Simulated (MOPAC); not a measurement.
**C4H2F4: property calculation (part 1 of 2)**

C4H2F4, SMILES FC1=C(F)C(F)C1F, computed with AM1, closed shell (MOPAC 23.2.5).

The geometry was optimised with AM1.

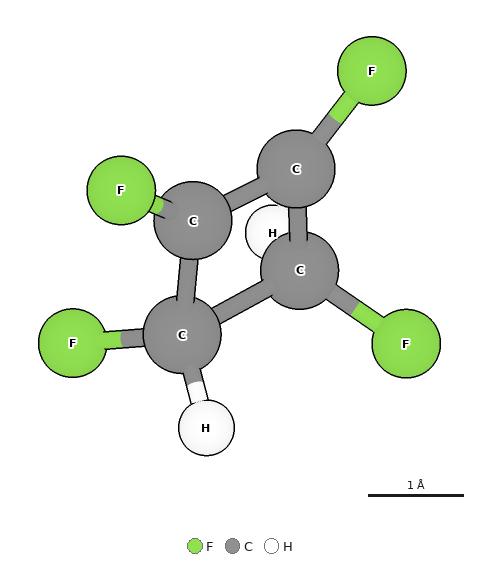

**Figure 1.** The structure (ball-and-stick view, seen at a tilt).

**Input file (input.mop)**
```
AM1 DENSITY MULLIK VECTORS 1SCF SINGLET THREADS=1 AUX(PRECISION=6)
C4H2F4 properties

F 0.000000 1 0.000000 1 0.000000 1
C 1.320723 1 0.000000 1 0.000000 1
C 2.304099 1 0.949853 1 0.000000 1
F 2.351493 1 2.267775 1 0.071754 1
C 3.460089 1 -0.073002 1 -0.095178 1
F 4.339326 1 -0.096625 1 0.946939 1
C 2.304619 1 -1.192801 1 -0.027669 1
F 2.238638 1 -2.010903 1 -1.116639 1
H 3.998389 1 -0.053199 1 -1.073555 1
H 2.319486 1 -1.785751 1 0.918653 1
```

Run on 1 thread of Arm Neoverse N1, 90 GiB of memory available, shared host.

Command:
```bash
mopac input.mop
```

**What the program printed**
```
MOPAC v23.2.5
AM1 CALCULATION RESULTS

 *  AM1        - The AM1 Hamiltonian to be used
 *  SINGLET    - SPIN STATE DEFINED AS A SINGLET
 *  1SCF       - DO 1 SCF AND THEN STOP
 *  THREADS=1  - MULTI-THREADING NOT USED
 *  AUX        - OUTPUT AUXILIARY INFORMATION
 *  VECTORS    - FINAL EIGENVECTORS TO BE PRINTED
 *  DENSITY    - FINAL DENSITY MATRIX TO BE PRINTED
 *  MULLIK     - THE MULLIKEN ANALYSIS TO BE PERFORMED
AM1 DENSITY MULLIK VECTORS 1SCF SINGLET THREADS=1 AUX(PRECISION=6)
 C4H2F4 properties

   ATOM   CHEMICAL          X               Y               Z
  NUMBER   SYMBOL      (ANGSTROMS)     (ANGSTROMS)     (ANGSTROMS)

     1       F          0.00000000  *   0.00000000  *   0.00000000  *
     2       C          1.32072300  *   0.00000000  *   0.00000000  *
     3       C          2.30409900  *   0.94985300  *   0.00000000  *
     4       F          2.35149300  *   2.26777500  *   0.07175400  *
     5       C          3.46008900  *  -0.07300200  *  -0.09517800  *
     6       F          4.33932600  *  -0.09662500  *   0.94693900  *
     7       C          2.30461900  *  -1.19280100  *  -0.02766900  *
     8       F          2.23863800  *  -2.01090300  *  -1.11663900  *
     9       H          3.99838900  *  -0.05319900  *  -1.07355500  *
    10       H          2.31948600  *  -1.78575100  *   0.91865300  *

          CARTESIAN COORDINATES

    NO.       ATOM           X           Y           Z

     1         F          0.0000      0.0000      0.0000
     2         C          1.3207      0.0000      0.0000
     3         C          2.3041      0.9499      0.0000
     4         F          2.3515      2.2678      0.0718
     5         C          3.4601     -0.0730     -0.0952
     6         F          4.3393     -0.0966      0.9469
     7         C          2.3046     -1.1928     -0.0277
     8         F          2.2386     -2.0109     -1.1166
     9         H          3.9984     -0.0532     -1.0736
    10         H          2.3195     -1.7858      0.9187

           Empirical Formula: C4 H2 F4  =    10 atoms

      MOLECULAR POINT GROUP   :   C2

 SINGLET STATE CALCULATION

      RHF CALCULATION, NO. OF DOUBLY OCCUPIED LEVELS = 23

 -------------------------------------------------------------------------------
 AM1 DENSITY MULLIK VECTORS 1SCF SINGLET THREADS=1 AUX(PRECISION=6)
 C4H2F4 properties

     1SCF WAS SPECIFIED, SO BFGS WAS NOT USED
     SCF FIELD WAS ACHIEVED

                              AM1 CALCULATION

          FINAL HEAT OF FORMATION =       -138.53257 KCAL/MOL =    -579.62028 KJ/MOL

          COSMO AREA              =        131.18 SQUARE ANGSTROMS
          COSMO VOLUME            =        118.45 CUBIC ANGSTROMS

          IONIZATION POTENTIAL    =         10.203564 EV
          HOMO LUMO ENERGIES (EV) =        -10.204 -0.274
          NO. OF FILLED LEVELS    =         23
          MOLECULAR WEIGHT        =        126.0534         POINT GROUP:  C2

          MOLECULAR DIMENSIONS (Angstroms)

            Atom       Atom       Distance
            F     6    F     1     4.44250
            F     4    F     8     4.43384
            H     9    H    10     2.67826

          SCF CALCULATIONS        =          1

          WALL-CLOCK TIME         =      0.016 SECONDS
          COMPUTATION TIME        =      0.017 SECONDS

   ATOM   CHEMICAL          X               Y               Z
  NUMBER   SYMBOL      (ANGSTROMS)     (ANGSTROMS)     (ANGSTROMS)

     1       F          0.00000000  *   0.00000000  *   0.00000000  *
     2       C          1.32072300  *   0.00000000  *   0.00000000  *
     3       C          2.30409900  *   0.94985300  *   0.00000000  *
     4       F          2.35149300  *   2.26777500  *   0.07175400  *
     5       C          3.46008900  *  -0.07300200  *  -0.09517800  *
     6       F          4.33932600  *  -0.09662500  *   0.94693900  *
     7       C          2.30461900  *  -1.19280100  *  -0.02766900  *
     8       F          2.23863800  *  -2.01090300  *  -1.11663900  *
     9       H          3.99838900  *  -0.05319900  *  -1.07355500  *
    10       H          2.31948600  *  -1.78575100  *   0.91865300  *

                             CARTESIAN COORDINATES

   1    F        0.000000000     0.000000000     0.000000000
   2    C        1.320723000     0.000000000     0.000000000
   3    C        2.304099000     0.949853000     0.000000000
   4    F        2.351493000     2.267775000     0.071754000
   5    C        3.460089000    -0.073002000    -0.095178000
   6    F        4.339326000    -0.096625000     0.946939000
   7    C        2.304619000    -1.192801000    -0.027669000
   8    F        2.238638000    -2.010903000    -1.116639000
   9    H        3.998389000    -0.053199000    -1.073555000
  10    H        2.319486000    -1.785751000     0.918653000

           Empirical Formula: C4 H2 F4  =    10 atoms

      MOLECULAR POINT GROUP   :   C2

                EIGENVECTORS

   Root No.      15        16        17        18        19        20        21        22

                 8 a       9 a       8 b      10 a       9 b      10 b      11 a      12 a

               -16.995   -16.235   -15.833   -15.063   -15.023   -12.793   -12.577   -11.976

  S   F    1    0.0088   -0.0023    0.0075    0.0258    0.0154   -0.0192    0.0047   -0.0022
  Px  F    1   -0.0345    0.0072   -0.0380   -0.1209   -0.0835    0.1824   -0.0856    0.0427
  Py  F    1   -0.0601    0.0446    0.4866   -0.4000    0.2406   -0.2003   -0.2630   -0.2582
  Pz  F    1    0.3058    0.6028    0.0304    0.0454   -0.0946   -0.0580   -0.0410    0.0117
  S   C    2    0.0127   -0.0100    0.0169    0.1099    0.0605   -0.1887    0.0444   -0.0435
  Px  C    2    0.0313   -0.0118    0.0307    0.1376    0.0801   -0.1774    0.0494   -0.0343
  Py  C    2   -0.0208    0.0076    0.0567    0.0552   -0.0404    0.1852    0.2449    0.2556
  Pz  C    2    0.1341    0.1550    0.0045    0.0007    0.0068    0.0427    0.0287   -0.0096
  S   C    3    0.0126   -0.0100   -0.0169    0.1099   -0.0605    0.1888    0.0443   -0.0434
  Px  C    3    0.0120   -0.0157    0.0579   -0.0601   -0.0370    0.1809   -0.2477   -0.2531
  Py  C    3   -0.0241    0.0208    0.0285   -0.1355    0.0808   -0.1856   -0.0395    0.0420
  Pz  C    3   -0.1357   -0.1534    0.0029   -0.0051    0.0134    0.0223   -0.0172    0.0260
  S   F    4    0.0088   -0.0023   -0.0075    0.0258   -0.0154    0.0192    0.0047   -0.0022
  Px  F    4    0.0438   -0.0782    0.4858    0.4009    0.2319   -0.1966    0.2678    0.2553
  Py  F    4    0.0493    0.0281   -0.0555    0.1101   -0.0859    0.1919    0.0744   -0.0503
  Pz  F    4   -0.3048   -0.5987    0.0003   -0.0616   -0.1127   -0.0365    0.0304   -0.0287
  S   C    5    0.0255   -0.0110   -0.0239   -0.1134   -0.1353    0.0153   -0.0455    0.0431
  Px  C    5    0.0207   -0.0058    0.0454    0.1020    0.1119   -0.2147    0.2855   -0.1157
  Py  C    5    0.0183    0.0141   -0.1189   -0.0091   -0.0036    0.1689    0.0357   -0.4087
  Pz  C    5   -0.3231    0.1439    0.0073    0.1533    0.1313    0.1514   -0.1981    0.0468
  S   F    6    0.0744   -0.0311   -0.0081   -0.0349   -0.0310    0.0042   -0.0083    0.0040
  Px  F    6    0.4749   -0.2748    0.0668    0.0577    0.2088    0.3152   -0.2960    0.1065
  Py  F    6   -0.0427    0.0600   -0.4704   -0.3246    0.4002   -0.1835    0.0083    0.3971
  Pz  F    6    0.0161    0.0231   -0.1164   -0.3350   -0.3808   -0.2044    0.2465   -0.0392
  S   C    7    0.0255   -0.0110    0.0239   -0.1134    0.1353   -0.0153   -0.0455    0.0431
  Px  C    7   -0.0014   -0.0219   -0.1166   -0.0031    0.0077    0.1689   -0.0351    0.4096
  Py  C    7   -0.0383    0.0145    0.0488   -0.0933    0.1042   -0.2286   -0.2950    0.1044
  Pz  C    7    0.3215   -0.1423    0.0167   -0.1590    0.1372    0.1294    0.1836   -0.0636
  S   F    8    0.0744   -0.0311    0.0081   -0.0349    0.0310   -0.0042   -0.0083    0.0040
  Px  F    8    0.0244   -0.0511   -0.4735    0.3403    0.3858   -0.1827   -0.0111   -0.3980
  Py  F    8   -0.4735    0.2776    0.0890   -0.0875    0.2170    0.3325    0.3097   -0.0952
  Pz  F    8   -0.0453   -0.0043   -0.0854    0.3122   -0.3908   -0.1759   -0.2288    0.0559
  S   H    9    0.2106   -0.0926   -0.0102   -0.1400   -0.1281   -0.2166    0.2899   -0.0887
  S   H   10    0.2102   -0.0926    0.0102   -0.1401    0.1280    0.2168    0.2898   -0.0886

   Root No.      23        24        25        26        27        28        29        30

                11 b      13 a      12 b      13 b      14 a      14 b      15 a      15 b

               -10.204    -0.274     1.626     1.697     1.760     2.923     3.029     3.125

  S   F    1    0.0009   -0.0005   -0.0403   -0.0484    0.0086   -0.0010    0.0360   -0.0337
  Px  F    1   -0.0083   -0.0032   -0.1897   -0.1871    0.0696    0.0026    0.1058   -0.1238
  Py  F    1    0.0134    0.0057   -0.0087    0.0144   -0.0913    0.0553    0.0062   -0.1013
  Pz  F    1   -0.3604   -0.1965    0.0002    0.0069   -0.0062    0.0096   -0.0036    0.0006
  S   C    2    0.0211    0.0067    0.3936    0.2481   -0.2553   -0.0377   -0.0684    0.2204
  Px  C    2    0.0147    0.0012    0.0663   -0.0338   -0.0978   -0.0249    0.1087   -0.0193
  Py  C    2   -0.0240   -0.0241    0.0140   -0.0474    0.3908   -0.2904   -0.0221    0.5194
  Pz  C    2    0.5869    0.6664   -0.0011   -0.0315    0.0257   -0.0480    0.0121   -0.0006
  S   C    3   -0.0210    0.0061   -0.3941   -0.2506   -0.2522    0.0373   -0.0687   -0.2200
  Px  C    3    0.0091   -0.0127    0.0157   -0.0539   -0.3874   -0.2932    0.0190    0.5176
  Py  C    3   -0.0177    0.0357    0.0659   -0.0294    0.1120   -0.0135   -0.1084   -0.0357
  Pz  C    3    0.5872   -0.6658    0.0024   -0.0300    0.0024   -0.0327   -0.0190   -0.0312
  S   F    4   -0.0008   -0.0004    0.0403    0.0485    0.0081    0.0012    0.0360    0.0335
  Px  F    4   -0.0068    0.0052   -0.0153    0.0089    0.0889    0.0557   -0.0101   -0.1055
  Py  F    4    0.0115   -0.0080   -0.1891   -0.1883   -0.0707   -0.0006   -0.1056   -0.1197
  Pz  F    4   -0.3604    0.1963   -0.0098   -0.0043   -0.0028    0.0066   -0.0019   -0.0003
  S   C    5    0.0385   -0.0079    0.0347    0.4171    0.2119   -0.0844   -0.3068   -0.2029
  Px  C    5    0.0174   -0.0318    0.0524   -0.2840   -0.2363   -0.2469   -0.3294   -0.0798
  Py  C    5   -0.0193   -0.0161    0.5286   -0.2706    0.3788    0.1275   -0.0300   -0.1535
  Pz  C    5   -0.0428   -0.0466    0.0006    0.1228    0.0710    0.3392    0.0749    0.0928
  S   F    6   -0.0053    0.0204   -0.0128   -0.0316    0.0016   -0.0166    0.0642    0.0154
  Px  F    6    0.0572   -0.0548    0.0267    0.1567    0.0506    0.0687   -0.1147   -0.0357
  Py  F    6   -0.0138    0.0136   -0.1077    0.0561   -0.0822   -0.0235    0.0160    0.0221
  Pz  F    6    0.0790   -0.0502    0.0363    0.0891   -0.0041   -0.0142   -0.2138   -0.0662
  S   C    7   -0.0384   -0.0081   -0.0343   -0.4151    0.2159    0.0828   -0.3071    0.2029
  Px  C    7   -0.0209    0.0201    0.5286   -0.2770   -0.3717    0.1373    0.0370   -0.1509
  Py  C    7    0.0205    0.0282    0.0352   -0.2792    0.2548   -0.2686    0.3331   -0.0798
  Pz  C    7   -0.0406    0.0474   -0.0270    0.1216   -0.0370    0.3168   -0.0599    0.0966
  S   F    8    0.0053    0.0204    0.0128    0.0316    0.0013    0.0170    0.0640   -0.0154
  Px  F    8   -0.0074   -0.0089   -0.1043    0.0674    0.0800   -0.0218    0.0001    0.0171
  Py  F    8    0.0530    0.0524    0.0280    0.1488   -0.0548    0.0707    0.1022   -0.0326
  Pz  F    8    0.0827    0.0540    0.0438    0.0942   -0.0044   -0.0079    0.2202   -0.0693
  S   H    9    0.1026   -0.0833   -0.0766   -0.1290   -0.0122    0.4523    0.4433    0.2622
  S   H   10   -0.1026   -0.0832    0.0767    0.1290   -0.0137   -0.4501    0.4456   -0.2621

              NET ATOMIC CHARGES AND DIPOLE CONTRIBUTIONS
```
